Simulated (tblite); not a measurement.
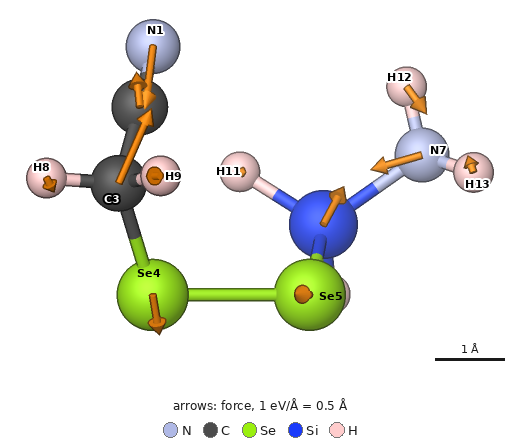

Starting geometry of C$_{2}$H$_{6}$N$_{2}$Se$_{2}$Si with the computed forces as orange arrows. The picture is a ball-and-stick view, seen from a free direction.

Computed with tblite, GFN2-xTB geometry optimisation, gas phase. 

### Is this structure relaxed? If not, where do the atoms go?

It isn't relaxed: the largest force vector, on a C atom, is 2.47 eV/Å. The final displacements have little in common with the starting forces (cosine between the two patterns 0.13). After 171 geometry steps the energy has fallen by 49.4 kJ/mol. The atom that moves furthest after the best rigid fit is an H atom (1.47 Å). By element the largest moves are H 1.47 Å, N 1.22 Å, C 0.75 Å, Se 0.65 Å, Si 0.28 Å. Some distances before and after: C–Se 1.926 → 2.022 Å, Se–Si 2.289 → 2.384 Å, Se–Se 2.369 → 2.291 Å, N–Si 1.775 → 1.705 Å. Bond angles that change, for instance: C–Se–Se 110.9° → 100.9°, H–Si–H 108.8° → 118.1°, Se–C–H 115.2° → 106.1°. Among other motions, groups turn about N–Si by about 55°, Se–Si by about 50°.

Cost: the GFN2-xTB geometry optimisation behind this (13 atoms in its input) took 2.3 s on one thread of Arm Neoverse N1, with a peak memory of 0.18 GiB. The host was shared with other jobs.
